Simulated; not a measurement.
# RbVF3 (Pm-3m): Hubbard U and Hund's J by constrained RPA

How strongly is the local Coulomb interaction screened in RbVF3 (Pm-3m)?

Program: an electronic-structure code. Level of theory: non-magnetic LDA, then constrained RPA, plane waves, PAW. Results are calculated unless marked as measured.

### 1. Set-up

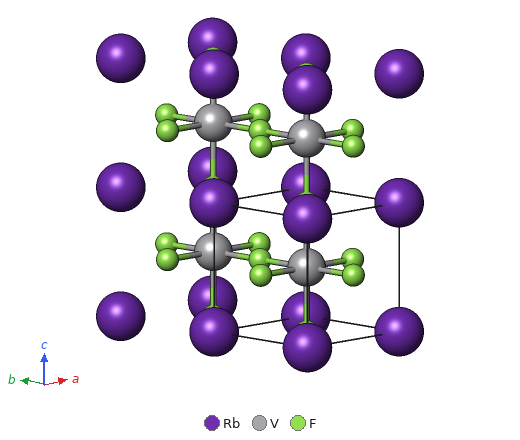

The starting structure, seen from a free direction (rubidium purple, vanadium grey, fluorine green). 1×2×2 cells are drawn. Some periodic images of atoms are drawn too.

Coordinates:

```cif
data_structure
_symmetry_space_group_name_H-M 'Pm-3m'
_symmetry_Int_Tables_number 221
_cell_length_a 4.1820
_cell_length_b 4.1820
_cell_length_c 4.1820
_cell_angle_alpha 90.000
_cell_angle_beta 90.000
_cell_angle_gamma 90.000
_cell_volume 73.14
loop_
_atom_site_label
_atom_site_type_symbol
_atom_site_symmetry_multiplicity
_atom_site_Wyckoff_symbol
_atom_site_fract_x
_atom_site_fract_y
_atom_site_fract_z
_atom_site_occupancy
Rb1 Rb 1 a 0.00000 0.00000 0.00000 1
V1 V 1 b 0.50000 0.50000 0.50000 1
F1 F 3 c 0.00000 0.50000 0.50000 1
```

The cell and positions come from the Crystallography Open Database and are kept as given unless a step says otherwise. The default PAW set here is soft_2. Its files were made with PBE.

### 2. LDA bands and orbital weights

This step: DFT, LDA, plane waves, PAW.

Input file input.yaml:

```yaml
crystal:
  lattice:
    - [0.0, 0.0, -4.182]
    - [0.0, -4.182, 0.0]
    - [-4.182, 0.0, 0.0]
  atoms:
    - { symbol: Rb, position: [0.0, 0.0, 0.0] }
    - { symbol: V, position: [0.5, 0.5, 0.5] }
    - { symbol: F, position: [0.5, 0.5, 0.0] }
    - { symbol: F, position: [0.0, 0.5, 0.5] }
    - { symbol: F, position: [0.5, 0.0, 0.5] }
kpoints:
  mp_grid: { grid: [8, 8, 8] }
  band_path:
    path:
      - [[0.0, 0.0, 0.0], [0.0, 0.5, 0.0], [0.5, 0.5, 0.0], [0.0, 0.0, 0.0], [0.5, 0.5, 0.5], [0.0, 0.5, 0.0]]
      - [[0.5, 0.5, 0.5], [0.5, 0.5, 0.0]]
    npoints: 10
hamiltonian:
  xc: lda
scf:
  occupations: { method: gaussian, width: 0.08 }
  n_extra_bands: 19
  max_iter: 150
output:
  eigenvalues: true
  forces: true
  stress: true
  fatbands: true
  write_density: true
  write_potential: true
  elf: true
  volumetric_format: npy
```

The run is started by

```bash
> dft run input.yaml --threads 4 --pin off --max-ram 9216MiB --backend cpu --events-out ev --progress --plain --runs-dir out
```

Numbers of over 12 decimals in the logs are rounded to 6 here.

Output:

```text
scf.n_extra_bands = 19 over 22 filled bands (N_el = 43.0): the run solves 41 bands
Engine: dft, aarch64-unknown-linux-gnu
Pseudopotentials: kind: paw
Pseudopotential: Rb, paw, valence charge 9, recommended cutoff 420 eV (normal), Rb.paw
Pseudopotential: V, paw, valence charge 13, recommended cutoff 420 eV (normal), V.paw
Pseudopotential: F, paw, valence charge 7, recommended cutoff 420 eV (normal), F.paw
Functional definition: SPW92
  exchange = slater_x
  correlation = pw_c
Crystal: 5 atoms, lattice volume = 73.140 Å³
Basis set: ecut = 420 eV, 1365 PW (Γ)
Bands: 41, of which v1, the nominal top of the filled ones, is band 22 counted from 1 (21 counted from 0)
Symmetry: 48 space group operations
Space group: Pm-3m (ITA 221), of the structure as read, at distance tolerance 4.2e-5 Å
k-points: 35 of 512
Non-local potential: Rb, projectors of the file, l = 0: 3, l = 1: 2, l = 2: 2
Non-local potential: V, projectors of the file, l = 0: 3, l = 1: 2, l = 2: 3, l = 3: 1
Non-local potential: F, projectors of the file, l = 0: 2, l = 1: 2, l = 2: 1
PAW form: soft (Blöchl's): semilocal exchange-correlation on the pseudo side does not see the compensation charge
PAW frozen core: Rb, regenerated for the run's functional, and the local potential with it (the file was generated under x = pbe(κ = 0.804, μ = 0.219515), c = pbe(β = 0.066725))
PAW frozen core: V, regenerated for the run's functional, and the local potential with it (the file was generated under x = pbe(κ = 0.804, μ = 0.219515), c = pbe(β = 0.066725))
PAW frozen core: F, regenerated for the run's functional, and the local potential with it (the file was generated under x = pbe(κ = 0.804, μ = 0.219515), c = pbe(β = 0.066725))
PAW one-centre angular grid: Rb, 110 points (default); XC on 64 Gauss nodes
PAW one-centre angular grid: V, 590 points (default); XC on 64 Gauss nodes
PAW one-centre angular grid: F, 110 points (default); XC on 64 Gauss nodes
Initial density: superposition of atomic densities (neutral atoms: chi_scale 0, normalization atom), corrected by the library's trained network
Initial wavefunctions: pseudopotential atomic-orbital guess
Functional: x = slater, c = lda
SCF iter   1: F=—  HF=-8415.865219 eV  |F-HF|=—  |Δ(HF+E_count)|=         —  Δρ=2.03e-2  dr2=2.10e-1  ethr=1.77e-3  ⟨swp⟩=6.0  Hψ=6590  notcnv=0  defer=201
preconditioner: auto → LDOS  [metal: Δε(μ)=0.003 eV  Ē_g=15.878 eV  σ=0.080 eV  W_gap=0.02  n_scr=18 (ndim 8)  ℏωp=22.6 eV  f_vac=0.038  D(μ)=10.66/eV (n_scr^D=170)  β→1.0]
SCF iter   2: F=—  HF=-8415.809287 eV  |F-HF|=—  |Δ(HF+E_count)|=   5.59e-2  Δρ=9.48e-3  dr2=2.43e-2  ethr=4.89e-4  ⟨swp⟩=2.3  Hψ=2570  notcnv=0  defer=383
SCF iter   3: F=—  HF=-8415.803692 eV  |F-HF|=—  |Δ(HF+E_count)|=   5.59e-3  Δρ=2.29e-3  dr2=2.73e-3  ethr=5.65e-5  ⟨swp⟩=2.0  Hψ=2081  notcnv=0  defer=383
SCF iter   4: F=—  HF=-8415.803119 eV  |F-HF|=—  |Δ(HF+E_count)|=   5.73e-4  Δρ=6.87e-4  dr2=3.26e-4  ethr=6.35e-6  ⟨swp⟩=2.0  Hψ=1434  notcnv=0  defer=383
SCF iter   5: F=—  HF=-8415.803071 eV  |F-HF|=—  |Δ(HF+E_count)|=   4.78e-5  Δρ=3.49e-4  dr2=1.16e-4  ethr=7.58e-7  ⟨swp⟩=1.5  Hψ=1274  notcnv=0  defer=383
SCF iter   6: F=—  HF=-8415.803052 eV  |F-HF|=—  |Δ(HF+E_count)|=   1.94e-5  Δρ=2.53e-4  dr2=4.84e-5  ethr=2.71e-7  ⟨swp⟩=1.7  Hψ=1101  notcnv=0  defer=383
SCF iter   7: F=—  HF=-8415.803041 eV  |F-HF|=—  |Δ(HF+E_count)|=   1.07e-5  Δρ=3.48e-5  dr2=9.70e-7  ethr=1.13e-7  ⟨swp⟩=2.5  Hψ=1534  notcnv=0  defer=383
SCF iter   8: F=-8415.803041 eV  HF=-8415.803041 eV  |F-HF|=1.53e-9  |Δ(HF+E_count)|=   1.53e-7  Δρ=6.37e-6  dr2=1.84e-8  ethr=2.33e-10  ⟨swp⟩=14.3  Hψ=10952  notcnv=0
SCF 1 converged in 8 iterations: F = -8415.803041 eV  dr2 = 1.84e-8
  greatest PAW one-centre occupation: 0.999 electrons in one spin orbital (limit 2), on the V atom at site 1 (counted from 0), in its partial waves of l = 0
NSCF: frozen V_eff on 62 k-points
SCF converged after 8 iterations
Free energy (F): -8415.803041 eV
Harris-Foulkes:  -8415.803041 eV  (|F-HF|=1.53e-9)
Internal energy: -8415.767976 eV  (E = F + TS)
E sigma→0 (E₀):  -8415.785508 eV
Entropy (-TS):   -0.035066 eV (-7.013 meV/atom)
Fermi energy:    9.447786 eV
--- Per-component energies (eV) ---
  E_band       = -378.365539
  E_kinetic    = 1140.862978
  E_local      = -3675.961695  (includes V_loc(G=0)·N_el)
  E_nonlocal   = 368.559220
  E_hartree    = 1415.356397
  E_xc         = -489.779265
  E_vxc        = -600.768698  (∫ρ·V_xc dr)
  E_paw        = -4149.340719  (= ΣΔE_a)
  E_vpaw       = -441.770977  (= ΣTr[D̂ρ^β])
  E_aug_tail   = 0.006087  (compensation charges beyond the density's cutoff)
  E_ewald      = -3026.428141
  E_core_change = 0.957164  (= ΣΔE_core)
  E_smearing   = -0.035066  (= −TS)
  E_closure    = 0.000000  (closes the sum)
  Σ components = -8415.803041   (vs F -8415.803041, Δ=0.00e0)
--- Forces (eV/Å), atoms counted from 1 ---
  atom   1  Rb     0.00000000    -0.00000000     0.00000000
  atom   2  V     -0.00000000     0.00000000     0.00000000
  atom   3  F     -0.00000000    -0.00000000    -0.00000000
  atom   4  F     -0.00000000     0.00000000    -0.00000000
  atom   5  F     -0.00000000     0.00000000     0.00000000
  max |Σ_I F_I| component: 1.48e-28 eV/Å
--- Stress (GPa, compression-positive) ---
       -9.890568       0.000000      -0.000000
        0.000000      -9.890568       0.000000
        0.000000      -0.000000      -9.890568
  P = ⅓ Tr σ = -9.8906 GPa (-98.906 kbar)
--- Band table (eV; the first three rows and the last of 35) ---
  k-point 0: bands = [... 18 lower, 2.6774, 2.6774, 8.8042, 8.8042, 8.8042, 9.8514, 9.8514, 10.0218, ... 15 higher]
  k-point 1: bands = [... 18 lower, 2.6411, 2.6411, 8.8165, 8.9041, 8.9041, 9.8594, 10.0049, 10.3183, ... 15 higher]
  k-point 2: bands = [... 18 lower, 2.5530, 2.5530, 8.8464, 9.1457, 9.1457, 9.8769, 10.3094, 11.1052, ... 15 higher]
  k-point 34: bands = [... 18 lower, 2.8997, 2.8997, 9.9509, 9.9509, 9.9509, 11.8431, 11.8431, 13.0639, ... 15 higher]
```

It took 3.8 s on 4 threads of Arm Neoverse V1, shared host; peak memory 0.42 GiB.

In the SCF lines HF is the Harris–Foulkes energy and dr2 the Hartree energy of the density residual, in eV; the loop may stop once dr2 is under the threshold and the program's other checks hold. Hψ counts applications of the Hamiltonian.

Numbers from this step:

```yaml
pressure: -9.891 GPa
```

The electronic bands at the labelled points (eV, zero at the Fermi level):

```
    point  band 18  band 19  band 20  band 21  band 22  band 23  band 24  band 25
        Γ    -6.77    -6.77    -6.77    -0.64    -0.64    -0.64     0.40     0.40
        X    -7.28    -7.03    -7.03    -0.56     0.04     0.04     0.45     1.25
        M    -7.06    -7.06    -6.56     0.02     0.02     0.48     0.74     2.39
        Γ    -6.77    -6.77    -6.77    -0.64    -0.64    -0.64     0.40     0.40
        R    -6.55    -6.55    -6.55     0.50     0.50     0.50     2.40     2.40
        X    -7.28    -7.03    -7.03    -0.56     0.04     0.04     0.45     1.25
jump to R    -6.55    -6.55    -6.55     0.50     0.50     0.50     2.40     2.40
        M    -7.06    -7.06    -6.56     0.02     0.02     0.48     0.74     2.39
```

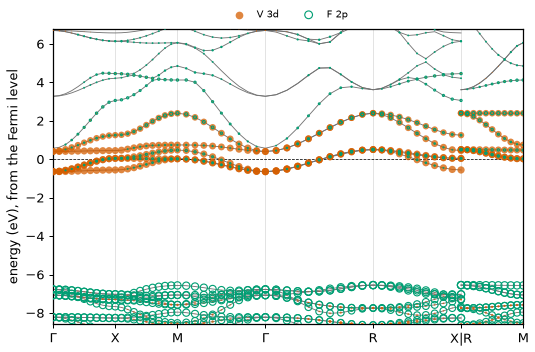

Electronic bands along the path; dots are coloured as in the legend, and their area grows with the weight.

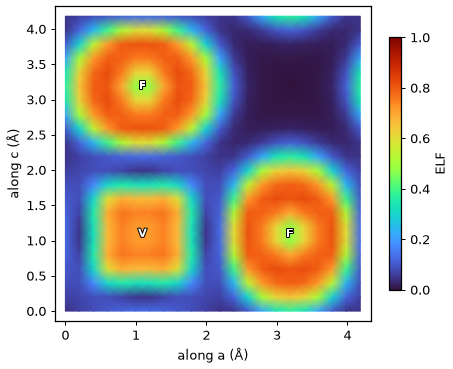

ELF in the ac plane at fractional y = 0.500, with atoms of V and F within 0.2 Å of it. It is the smooth field of the valence electrons, not physical close to the nuclei. The map starts off the cell's origin, so that atoms lie inside it.

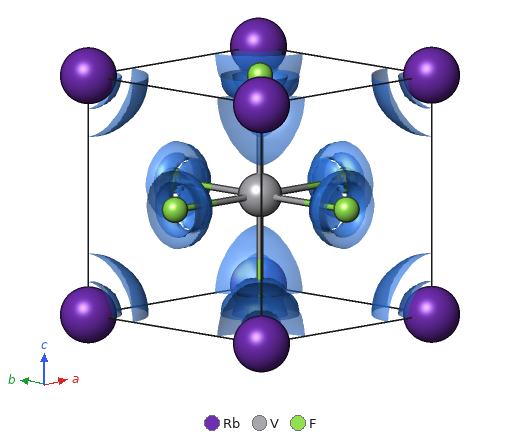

Surface of ELF = 0.8.

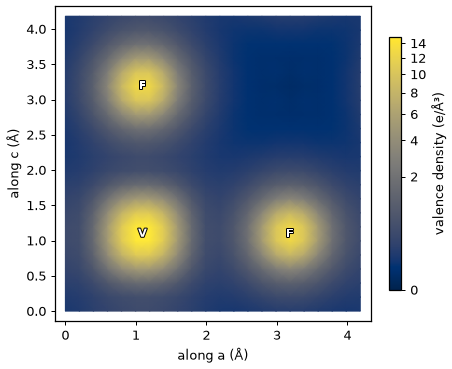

Valence density in the ac plane at fractional y = 0.500, with atoms of V and F within 0.2 Å of it. It is the smooth field of the valence electrons, not physical close to the nuclei. The map starts off the cell's origin, so that atoms lie inside it. The colour scale is stretched toward low values.

### 3. Constrained RPA: V t2g, bands v2 to c1, 4×4×4 mesh, medium accuracy

Constrained RPA screens the interaction with every transition except those inside the target bands, which a later many-body model would treat itself.

This step: constrained RPA on LDA, plane waves, PAW.

input.yaml, the sections that differ from step 2:

```yaml
kpoints:
  mp_grid: { grid: [8, 8, 8] }
output:
  crpa:
    kmesh: [4, 4, 4]
    target_bands: [v2, c1]
    projections: [{ species: V, l: d, shell: 3, orbitals: [dxz, dyz, dxy] }]
  local_orbitals:
    kmesh: [8, 8, 8]
    orbitals: [{ species: V, l: d, shell: 3, orbitals: [dxz, dyz, dxy] }]
    window: { bands: [v2, c1] }
    seedname: lo
# crystal, hamiltonian, scf: as in step 2
```

Output:

```text
[...]
Crystal: 5 atoms, lattice volume = 73.140 Å³
Basis set: ecut = 420 eV, 1365 PW (Γ)
Bands: 41, of which v1, the nominal top of the filled ones, is band 22 counted from 1 (21 counted from 0)
Symmetry: 48 space group operations
[...]
k-points: 35 of 512
[...]
SCF iter   1: F=—  HF=-8415.865216 eV  |F-HF|=—  |Δ(HF+E_count)|=         —  Δρ=2.03e-2  dr2=2.10e-1  ethr=1.77e-3  ⟨swp⟩=6.0  Hψ=6590  notcnv=0  defer=201
[...]
SCF iter   8: F=-8415.803041 eV  HF=-8415.803041 eV  |F-HF|=1.59e-9  |Δ(HF+E_count)|=   1.53e-7  Δρ=6.38e-6  dr2=1.84e-8  ethr=2.33e-10  ⟨swp⟩=8.5  Hψ=7100  notcnv=0
SCF 1 converged in 8 iterations: F = -8415.803041 eV  dr2 = 1.84e-8
[...]
NSCF: frozen V_eff on 38 k-points
[...]
cRPA screening: q 1/64
cRPA screening: q 2/64
cRPA screening: q 8/64 (q-point 3)
cRPA screening: q 11/64 (q-point 6)
cRPA screening: q 23/64 (q-point 7)
cRPA screening: q 35/64 (q-point 11)
cRPA screening: q 38/64 (q-point 22)
cRPA screening: q 46/64 (q-point 23)
cRPA screening: q 58/64 (q-point 27)
cRPA screening: q 64/64 (q-point 43)
SCF converged after 8 iterations
Free energy (F): -8415.803041 eV
[...]
Internal energy: -8415.767976 eV  (E = F + TS)
E sigma→0 (E₀):  -8415.785508 eV
Entropy (-TS):   -0.035066 eV (-7.013 meV/atom)
Fermi energy:    9.447786 eV
[...]
--- Band table (eV; the first three rows and the last of 35) ---
  k-point 0: bands = [... 18 lower, 2.6774, 2.6774, 8.8042, 8.8042, 8.8042, 9.8514, 9.8514, 10.0218, ... 15 higher]
  k-point 1: bands = [... 18 lower, 2.6411, 2.6411, 8.8165, 8.9041, 8.9041, 9.8594, 10.0049, 10.3183, ... 15 higher]
  k-point 2: bands = [... 18 lower, 2.5530, 2.5530, 8.8464, 9.1457, 9.1457, 9.8769, 10.3094, 11.1052, ... 15 higher]
  k-point 34: bands = [... 18 lower, 2.8997, 2.8997, 9.9509, 9.9509, 9.9509, 11.8431, 11.8431, 13.0639, ... 15 higher]
--- cRPA (band scheme, projected local orbitals): target bands 21..23 (1-based), 3 Wannier function(s), 4×4×4 mesh, 46 bands' worth read of 51 solved, ecut_chi 136.0 eV, v(q+G=0) probe_charge, pair densities all_electron ---
  bands read: the sum over 46 bands ends inside a degenerate multiplet in 10 slots, whose members it reads at an even weight; the widest, k=0: bands 45 to 47 (counted from 1) at 2/3 each
  χ-basis size per q: N_G = 251..280
  window electrons = 3.0000, filled by tetrahedron_uncorrected; constrained ε̄⁻¹(q = 0, 0) head = 0.368761; min gauge Gram eig = 0.8921
  Kanamori averages over each shell's own Wannier functions (sites counted from 0, functions from 1):
    Site 1, 3D, 3 of 5 d orbitals (Wannier functions 1, 2, 3; wannier90's mr 2, 3, 5):
      screened: U = 6.4754 eV, U' = 5.4665 eV, J = 0.4737 eV
      screened, to within: U = 5.2e-3 eV, U' = 5.2e-3 eV, J = 6.0e-4 eV
      bare: V = 17.6136 eV, V' = 16.3215 eV, J = 0.6446 eV
  Hermiticity witness max|P − P†| over intra, direct and exchange elements: 3.55e-15 eV (screened), 1.30e-19 eV (bare)
  Reality witness max|Im| over intra, direct and exchange elements: 9.84e-20 eV (screened), 2.54e-19 eV (bare)
```

Wall time 50 s (4 threads); peak memory 0.57 GiB; 3.2 min of CPU time.

Numbers from this step:

```
U                                                 : 6.475 eV
U prime (inter-orbital)                           : 5.466 eV
J                                                 : 0.4737 eV
bare V                                            : 17.61 eV
bare J                                            : 0.6446 eV
stated bound on U                                 : 0.005127 eV
U over bare V                                     : 0.3676
electrons in the window                           : 3.000
head of the constrained inverse dielectric matrix : 0.3688
least eigenvalue of the projection's overlap      : 0.8921
target functions                                  : 3
bands in the sums                                 : 46
r.m.s. miss of the model bands                    : 3.18e-5 eV
width of the target bands                         : 1.147 eV
weight of the projected orbitals in the window    : 0.9347
```

On the V t2g shell, screening brings the on-site interaction from 17.6 eV down to U = 6.48 eV.

Kanamori averages over each shell's functions. Crpa shells, by row:

```
site  element  shell  orbitals  U (eV)  U' (eV)  J (eV)  bare V (eV)  bare V' (eV)  bare J (eV)  bound on U (eV)
   2        V     3D         3   6.475    5.466  0.4737        17.61         16.32       0.6446         0.005127
```

Density-density elements U_iijj, eV. U matrix, by row:

```
orbital  V2 dxz  V2 dyz  V2 dxy
 V2 dxz   6.475   5.466   5.466
 V2 dyz   5.466   6.475   5.466
 V2 dxy   5.466   5.466   6.475
```

Exchange elements U_ijji, eV. J matrix, by row:

```
orbital  V2 dxz  V2 dyz  V2 dxy
 V2 dxz       -   0.474   0.474
 V2 dyz   0.474       -   0.474
 V2 dxy   0.474   0.474       -
```

Projected local orbitals of the target window. Electronic bands along the path, in eV, zero at the Fermi level; # counts the bands kept:

```
    point     #1     #2     #3
        Γ  -0.64  -0.64  -0.64
        X  -0.56   0.04   0.04
        M   0.02   0.02   0.48
        Γ  -0.64  -0.64  -0.64
        R   0.50   0.50   0.50
        X  -0.56   0.04   0.04
jump to R   0.50   0.50   0.50
        M   0.02   0.02   0.48
```

The same for Kohn-Sham, solved directly:

```
point     #1     #2     #3
    Γ  -0.64  -0.64  -0.64
    X  -0.56   0.04   0.04
    M   0.02   0.02   0.48
    Γ  -0.64  -0.64  -0.64
    R   0.50   0.50   0.50
    X  -0.56   0.04   0.04
    R   0.50   0.50   0.50
    M   0.02   0.02   0.48
```

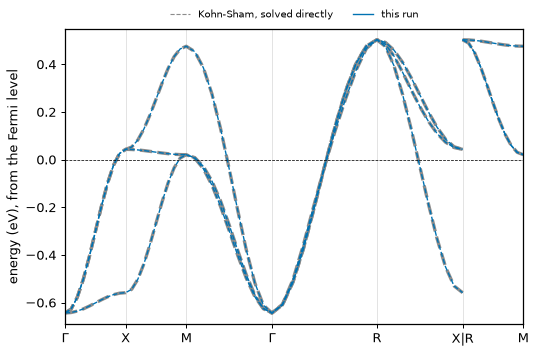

Electronic bands along the path; dashed: Kohn-Sham, solved directly.

Onsite levels, by row:

```
orbital  level less Fermi level (eV)
 V2 dxz                      -0.0204
 V2 dyz                      -0.0204
 V2 dxy                      -0.0204
```

Largest distinct elements between sites. Hoppings, by row:

```
  from      to      cell  distance (Å)    t (eV)
V2 dxz  V2 dxz    -1 0 0         4.182   -0.1345
V2 dxz  V2 dxz    1 0 -1         5.914    -0.011
V2 dyz  V2 dyz     0 0 1         4.182   -0.0029
V2 dxz  V2 dxz    -1 1 0         5.914   -0.0025
V2 dxz  V2 dxz    -2 0 0         8.364    0.0024
V2 dxy  V2 dxy     1 1 1         7.243   -0.0024
V2 dxz  V2 dxz    2 0 -1         9.351  -8.00e-4
V2 dxy  V2 dxz    1 -1 0         5.914  -7.00e-4
V2 dyz  V2 dxz  -2 -1 -1         10.24   4.00e-4
V2 dxz  V2 dxz    2 0 -2         11.83  -3.00e-4
V2 dxz  V2 dxz    2 -1 0         9.351  -3.00e-4
V2 dxy  V2 dxy    -2 0 0         8.364  -2.00e-4
```

[end of part 1 of 3]

[Paths, hosts, dates, memory and timing lines, banners, echoed tables and standing remarks are left out of the program output.]

[Logs are printed without paths, hosts, clocks, repeated set-up lines and the standing remarks that a program may print on its own settings, such as how far it seeks lower states.]

[Runs of the session that timed out or met a known fault of the program may be left out.]

[Hosts, paths, dates, database ids (printed as entryN), source tags and the programs' standing remarks are cut or masked in the printed files.]
